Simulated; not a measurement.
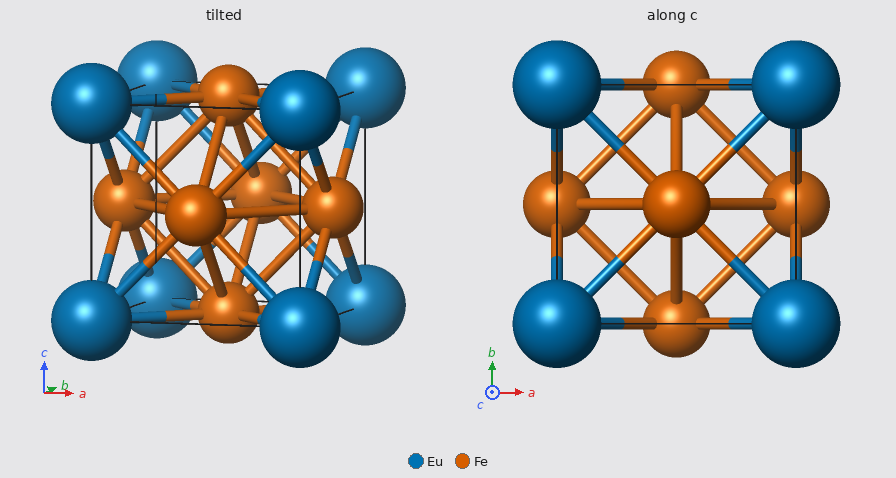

Ball-and-stick representation of a periodic structure, projected slightly off an axis and along the c axis. The outline marks the conventional unit cell.

EuFe$_{3}$, Cu₃Au (L1₂) type, space group Pm-3m (No. 221), a = 3.963 Å, b = 3.963 Å, c = 3.963 Å, α = 90.00°, β = 90.00°, γ = 90.00°. It goes back to a structure type filled with these elements by a generator (whether the compound takes this form wasn't checked). Earlier steps of the study, as a rule a relaxation of our own, may have changed the cell and positions, so they can lie some per cent off the listed ones. It went into a calculation with the program.

This one geometry was computed with an electronic-structure code (DFT, plane waves, PAW) at four levels of theory: LDA, PBE, r2SCAN and PBEsol.

### Which level gives the highest pressure at this volume, and what does that say about its equilibrium volume?

Highest: r2SCAN (2.6 GPa), which points to the largest equilibrium volume. Lowest, with the smallest volume: LDA (-11.9 GPa). Levels within 0.5 GPa of each other can't be told apart.

### How does the band gap change with the level of theory?

All levels give a metal.

### Collect the results in a table.

| level | cutoff (eV) | k-mesh of the run's cell | gap (eV) | pressure (GPa) | absolute moment (μB/atom) |
| --- | --- | --- | --- | --- | --- |
| LDA | 420 | 8×8×8 | metal | -11.9 | 3.50 |
| PBE | 420 | 8×8×8 | metal | 0.0 | 3.61 |
| r2SCAN | 500 | 8×8×8 | metal | 2.6 | 3.98 |
| PBEsol | 420 | 8×8×8 | metal | -6.4 | 3.59 |

Gaps are taken on the k-mesh, the band path or extra points of each run.

Wall time of the runs with 4 atoms in the input: PBEsol single point, 11 s; LDA single point, 12 s; PBE single point, 21 s; r2SCAN single point, 46 s. They ran on 2 threads of Arm Neoverse V2. Launch command: `dft run input.yaml --threads 2 --pin off --max-ram 2662MiB --backend cpu --events-out ev --progress --plain --runs-dir out`. This isn't a like-for-like benchmark. The hosts were shared, and the program was a development build.
